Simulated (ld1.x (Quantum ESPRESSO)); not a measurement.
# Pseudopotential generation for ruthenium: PAW, LDA (PZ), part 2 of 2

Aim: build the potential from the settings below, then test how well it stands in for the atom: other configurations, scattering, ghost states and the plane-wave cutoff that it needs.

ld1.x (Quantum ESPRESSO) 7.5; LDA (PZ), scalar-relativistic. Step numbers count through all parts.

## Step 3: Configuration tests

Ru.test.in

```
 &input
   title='Ru', zed=44., rel=1, dft='PZ', iswitch=2,
   config='[Kr] 4d7 5s0.75 5p0.25'
 /
 &test
   file_pseudo='Ru.UPF', nconf=10,
   configts(1)='4s2 4p6 4d7 5s0.75 5p0.25',
   configts(2)='4s2 4p6 4d7 5s1 5p0',
   configts(3)='4s2 4p6 4d7 5s0 5p0',
   configts(4)='4s2 4p6 4d6 5s0 5p0',
   configts(5)='4s2 4p6 4d6 5s2 5p0',
   configts(6)='4s2 4p6 4d6 5s1 5p1',
   configts(7)='4s2 4p6 4d7 5s0.5 5p0',
   configts(8)='4s2 4p5 4d7 5s1 5p0',
   configts(9)='4s2 4p6 4d7 5s0.75 5p0.25', lsdts(9)=1,
   configts(10)='4s2 4p6 4d7 5s1 5p0', lsdts(10)=1
 /
```

Started as:

```console
$ ld1.x < Ru.test.in > Ru.test.out
```

Ru.test.out, the pseudopotential blocks:

```text
     ---------------------- Testing the pseudopotential ----------------------

     Ru
     scalar relativistic calculation

     atomic number is 44.00   valence charge is 16.00
     dft =SLA  PZ   NOGX NOGC   lsd =0 sic =0 latt =0  beta=0.20 tr2=1.0E-14
     mesh =1233 r(mesh) = 101.06970 xmin = -7.00 dx = 0.01250

     n l     nl             e AE (Ry)        e PS (Ry)    De AE-PS (Ry)
     1 0     4S   1( 2.00)       -5.64955       -5.64953       -0.00002
     2 1     4P   1( 6.00)       -3.45126       -3.45125       -0.00002
     3 2     4D   1( 7.00)       -0.42731       -0.42731       -0.00001
     2 0     5S   1( 0.75)       -0.35415       -0.35415       -0.00000
     3 1     5P   1( 0.25)       -0.09544       -0.09544       -0.00000

     eps = 8.0E-15  iter =  6

     Etot =   -9052.489369 Ry,   -4526.244684 Ha, -123165.392353 eV
     Etotps =  -421.869317 Ry,    -210.934658 Ha,   -5739.824459 eV

     Ekin =     263.317759 Ry,     131.658880 Ha,    3582.620625 eV
     Encl =    -588.327651 Ry,    -294.163826 Ha,   -8004.605476 eV
     Ehrt =     160.795744 Ry,      80.397872 Ha,    2187.737542 eV
     Ecxc =    -257.655168 Ry,    -128.827584 Ha,   -3505.577150 eV
     (Ecc =      -0.002826 Ry,      -0.001413 Ha,      -0.038447 eV)

     ---------------------- End of pseudopotential test ----------------------

     ---------------------- Testing the pseudopotential ----------------------

     Ru
     [...]
     n l     nl             e AE (Ry)        e PS (Ry)    De AE-PS (Ry)
     1 0     4S   1( 2.00)       -5.61832       -5.61981        0.00149
     2 1     4P   1( 6.00)       -3.41980       -3.42037        0.00057
     3 2     4D   1( 7.00)       -0.39706       -0.39738        0.00032
     2 0     5S   1( 1.00)       -0.33208       -0.33195       -0.00014
     3 1     5P   1( 0.00)       -0.07614       -0.07625        0.00011

     eps = 4.1E-15  iter = 18

     Etot =   -9052.553611 Ry,   -4526.276805 Ha, -123166.266408 eV
     Etotps =  -421.933546 Ry,    -210.966773 Ha,   -5740.698348 eV
     dEtot_ae =      -0.064242 Ry
     dEtot_ps =      -0.064230 Ry,   Delta E=      -0.000012 Ry

     [...]
     ---------------------- End of pseudopotential test ----------------------

     ---------------------- Testing the pseudopotential ----------------------

     Ru
     [...]
     n l     nl             e AE (Ry)        e PS (Ry)    De AE-PS (Ry)
     1 0     4S   1( 2.00)       -6.16714       -6.16581       -0.00133
     2 1     4P   1( 6.00)       -3.97083       -3.97059       -0.00023
     3 2     4D   1( 7.00)       -0.94100       -0.94066       -0.00034
     2 0     5S   1( 0.00)       -0.79594       -0.79607        0.00013
     3 1     5P   1( 0.00)       -0.46105       -0.46146        0.00041

     eps = 2.9E-15  iter = 14

     Etot =   -9051.994038 Ry,   -4525.997019 Ha, -123158.653035 eV
     Etotps =  -421.373875 Ry,    -210.686938 Ha,   -5733.083634 eV
     dEtot_ae =       0.495331 Ry
     dEtot_ps =       0.495441 Ry,   Delta E=      -0.000111 Ry

     [...]
     ---------------------- End of pseudopotential test ----------------------

     ---------------------- Testing the pseudopotential ----------------------

     Ru
     [...]
     n l     nl             e AE (Ry)        e PS (Ry)    De AE-PS (Ry)
     1 0     4S   1( 2.00)       -7.10020       -7.11511        0.01491  !
     2 1     4P   1( 6.00)       -4.89175       -4.89786        0.00611  !
     3 2     4D   1( 6.00)       -1.79164       -1.79786        0.00623  !
     2 0     5S   1( 0.00)       -1.42522       -1.42531        0.00009
     3 1     5P   1( 0.00)       -1.00002       -1.01953        0.01951  !

     eps = 4.2E-15  iter = 11

     Etot =   -9050.638922 Ry,   -4525.319461 Ha, -123140.215735 eV
     Etotps =  -420.016581 Ry,    -210.008290 Ha,   -5714.616707 eV
     dEtot_ae =       1.850447 Ry
     dEtot_ps =       1.852736 Ry,   Delta E=      -0.002288 Ry

     [...]
     ---------------------- End of pseudopotential test ----------------------

     ---------------------- Testing the pseudopotential ----------------------

     Ru
     [...]
     n l     nl             e AE (Ry)        e PS (Ry)    De AE-PS (Ry)
     1 0     4S   1( 2.00)       -5.85811       -5.87276        0.01465  !
     2 1     4P   1( 6.00)       -3.64912       -3.65417        0.00505  !
     3 2     4D   1( 6.00)       -0.57493       -0.57977        0.00484
     2 0     5S   1( 2.00)       -0.39908       -0.39853       -0.00054
     3 1     5P   1( 0.00)       -0.10983       -0.11235        0.00252

     eps = 8.9E-15  iter = 15

     Etot =   -9052.434981 Ry,   -4526.217490 Ha, -123164.652363 eV
     Etotps =  -421.812438 Ry,    -210.906219 Ha,   -5739.050591 eV
     dEtot_ae =       0.054388 Ry
     dEtot_ps =       0.056878 Ry,   Delta E=      -0.002490 Ry

     [...]
     ---------------------- End of pseudopotential test ----------------------

     ---------------------- Testing the pseudopotential ----------------------

     Ru
     [...]
     n l     nl             e AE (Ry)        e PS (Ry)    De AE-PS (Ry)
     1 0     4S   1( 2.00)       -5.97164       -5.96648       -0.00516  !
     2 1     4P   1( 6.00)       -3.76277       -3.74719       -0.01557  !
     3 2     4D   1( 6.00)       -0.68249       -0.67399       -0.00850  !
     2 0     5S   1( 1.00)       -0.47211       -0.46589       -0.00622  !
     3 1     5P   1( 1.00)       -0.16600       -0.16813        0.00214

     eps = 9.0E-15  iter = 22

     Etot =   -9052.137728 Ry,   -4526.068864 Ha, -123160.608041 eV
     Etotps =  -421.520356 Ry,    -210.760178 Ha,   -5735.076607 eV
     dEtot_ae =       0.351640 Ry
     dEtot_ps =       0.348961 Ry,   Delta E=       0.002680 Ry

     [...]
     ---------------------- End of pseudopotential test ----------------------

     ---------------------- Testing the pseudopotential ----------------------

     Ru
     [...]
     n l     nl             e AE (Ry)        e PS (Ry)    De AE-PS (Ry)
     1 0     4S   1( 2.00)       -5.88111       -5.88123        0.00012
     2 1     4P   1( 6.00)       -3.68373       -3.68396        0.00023
     3 2     4D   1( 7.00)       -0.65847       -0.65850        0.00003
     2 0     5S   1( 0.50)       -0.55749       -0.55749       -0.00001
     3 1     5P   1( 0.00)       -0.26051       -0.26050       -0.00001

     eps = 5.6E-15  iter = 15

     Etot =   -9052.331945 Ry,   -4526.165973 Ha, -123163.250495 eV
     Etotps =  -421.711877 Ry,    -210.855938 Ha,   -5737.682383 eV
     dEtot_ae =       0.157424 Ry
     dEtot_ps =       0.157440 Ry,   Delta E=      -0.000016 Ry

     [...]
     ---------------------- End of pseudopotential test ----------------------

     ---------------------- Testing the pseudopotential ----------------------

     Ru
     [...]
     n l     nl             e AE (Ry)        e PS (Ry)    De AE-PS (Ry)
     1 0     4S   1( 2.00)       -6.55767       -6.56888        0.01121  !
     2 1     4P   1( 5.00)       -4.33614       -4.33617        0.00003
     3 2     4D   1( 7.00)       -1.21425       -1.21850        0.00425
     2 0     5S   1( 1.00)       -0.90305       -0.90295       -0.00009
     3 1     5P   1( 0.00)       -0.53670       -0.55957        0.02287  !

     eps = 1.4E-15  iter = 20

     Etot =   -9048.693922 Ry,   -4524.346961 Ha, -123113.752667 eV
     Etotps =  -418.071616 Ry,    -209.035808 Ha,   -5688.154109 eV
     dEtot_ae =       3.795447 Ry
     dEtot_ps =       3.797701 Ry,   Delta E=      -0.002254 Ry

     [...]
     ---------------------- End of pseudopotential test ----------------------

     ---------------------- Testing the pseudopotential ----------------------

     Ru
     [...]
     n l     nl             e AE (Ry)        e PS (Ry)    De AE-PS (Ry)
     1 0     4S   1( 1.00)       -5.69059       -5.69093        0.00034
     2 1     4P   1( 3.00)       -3.49542       -3.49525       -0.00017
     3 2     4D   1( 5.00)       -0.47323       -0.47279       -0.00044
     2 0     5S   1( 0.75)       -0.38378       -0.38357       -0.00021
     3 1     5P   1( 0.25)       -0.11137       -0.11143        0.00005
     1 0     4S   2( 1.00)       -5.56667       -5.56609       -0.00058
     2 1     4P   2( 3.00)       -3.36504       -3.36436       -0.00068
     3 2     4D   2( 2.00)       -0.34102       -0.34105        0.00003
     2 0     5S   2( 0.00)       -0.29511       -0.29504       -0.00007
     3 1     5P   2( 0.00)       -0.06065       -0.06077        0.00013

     eps = 3.4E-15  iter = 16

     Etot =   -9052.606963 Ry,   -4526.303481 Ha, -123166.992296 eV
     Etotps =  -421.986587 Ry,    -210.993294 Ha,   -5741.420006 eV
     dEtot_ae =      -0.117594 Ry
     dEtot_ps =      -0.117271 Ry,   Delta E=      -0.000323 Ry

     [...]
     ---------------------- End of pseudopotential test ----------------------

     ---------------------- Testing the pseudopotential ----------------------

     Ru
     [...]
     n l     nl             e AE (Ry)        e PS (Ry)    De AE-PS (Ry)
     1 0     4S   1( 1.00)       -5.66095       -5.66322        0.00227
     2 1     4P   1( 3.00)       -3.46563       -3.46675        0.00111
     3 2     4D   1( 5.00)       -0.44513       -0.44534        0.00021
     2 0     5S   1( 1.00)       -0.36361       -0.36342       -0.00019
     3 1     5P   1( 0.00)       -0.09266       -0.09274        0.00008
     1 0     4S   2( 1.00)       -5.53693       -5.53836        0.00143
     2 1     4P   2( 3.00)       -3.33495       -3.33547        0.00052
     3 2     4D   2( 2.00)       -0.31149       -0.31220        0.00071
     2 0     5S   2( 0.00)       -0.27382       -0.27375       -0.00008
     3 1     5P   2( 0.00)       -0.04390       -0.04427        0.00037

     eps = 8.9E-15  iter = 20

     Etot =   -9052.674808 Ry,   -4526.337404 Ha, -123167.915377 eV
     Etotps =  -422.054384 Ry,    -211.027192 Ha,   -5742.342436 eV
     dEtot_ae =      -0.185439 Ry
     dEtot_ps =      -0.185068 Ry,   Delta E=      -0.000371 Ry

     [...]
     ---------------------- End of pseudopotential test ----------------------
```

The tests as a table, with energies relative to 4s2 4p6 4d7 5s0.75 5p0.25. Spin-polarised rows fill open shells by Hund's rule and count from the unpolarised reference.

| valence configuration | charge | ΔE all-electron (eV) | error AE − PS (meV) |
| --- | --- | --- | --- |
| 4s2 4p6 4d7 5s1 5p0 | 0 | -0.874 | -0.2 |
| 4s2 4p6 4d7 5s0 5p0 | +1 | 6.739 | -1.5 |
| 4s2 4p6 4d6 5s0 5p0 | +2 | 25.177 | -31 |
| 4s2 4p6 4d6 5s2 5p0 | 0 | 0.740 | -34 |
| 4s2 4p6 4d6 5s1 5p1 | 0 | 4.784 | +36 |
| 4s2 4p6 4d7 5s0.5 5p0 | +0.5 | 2.142 | -0.2 |
| 4s2 4p5 4d7 5s1 5p0 | +1 | 51.640 | -31 |
| 4s2 4p6 4d7 5s0.75 5p0.25 (spin-polarised) | 0 | -1.600 | -4.4 |
| 4s2 4p6 4d7 5s1 5p0 (spin-polarised) | 0 | -2.523 | -5.0 |

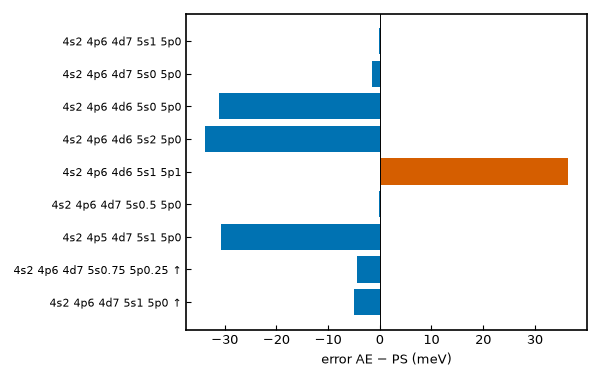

Error of the potential in each test configuration; ↑ marks spin-polarised tests.

## Step 4: Does it scatter like the atom?

Taken from the files of the generation run. The phase is arctan(r·u′/u) with u = r·R, unwrapped, with energies in Ry. A pole is an energy at which the radial function vanishes at the test radius. The pseudo phase is shifted by a multiple of π to meet the all-electron one at the reference energy. Levels narrower than the energy grid can be missing from the poles. Left out: p, where the overlap operator is not positive , so their phases aren't trusted. The last column is the largest difference on the grid between −1 and +1 Ry.

```tsv
channel	radius (bohr)	reference (Ry)	poles AE	poles PS	window around the reference with phases within 0.05 rad (Ry)	largest difference near zero (rad)
s	2.45	-0.35	-5.61, 3.01	-5.61, 3.02	the whole range	0.000
d	2.45	-0.43	0.07	0.07	the whole range	0.000
```

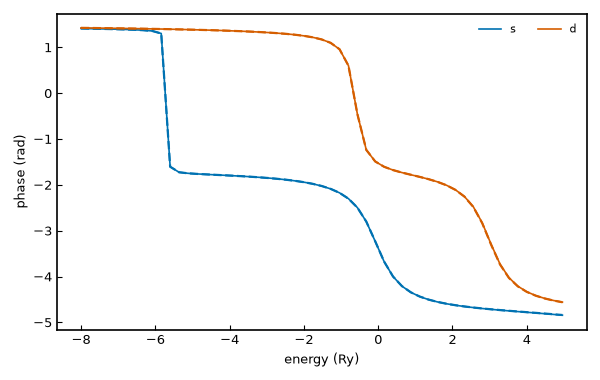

All-electron (solid) and pseudo (dashed) phases against energy.

## Step 5: Plane-wave convergence, by spherical Bessel functions

This step uses the generator's waves and projectors in a separate script. Basis: spherical Bessel functions vanishing at 20 bohr, q² up to the cutoff; potential fixed at the reference.

No cutoffs are read. The overlap operator is not positive in p (lowest eigenvalue -2.194), so the test is not defined there. The ghost test is not conclusive.

## Step 6: Outcome

The summary covers parts 1 to 2.

```
                                                quantity                             value
                                                 cutoffs                    not determined
                                            bound ghosts                    not determined
         largest test error (AE − PS), unpolarised tests  +36 meV, for 4s2 4p6 4d6 5s1 5p1
largest phase difference near zero energy, channels read                         0.000 rad
         lowest eigenvalue of the overlap (Bessel basis)                        -2.194 (p)
```

**Reading.** The overlap operator is not positive definite in p, so a plane-wave run would break down once the basis is large enough. By total energies transferability is fair: the largest error is 36 meV on 4.8 eV, for 4s2 4p6 4d6 5s1 5p1. No cutoffs are read. Ghosts could not be judged. Near zero energy the phases of the channels with partial waves that could be evaluated agree within 0.001 rad. All of this concerns the isolated atom, not yet a solid.

The run behind this took 2.1 s of wall time on one thread (processor not recorded).
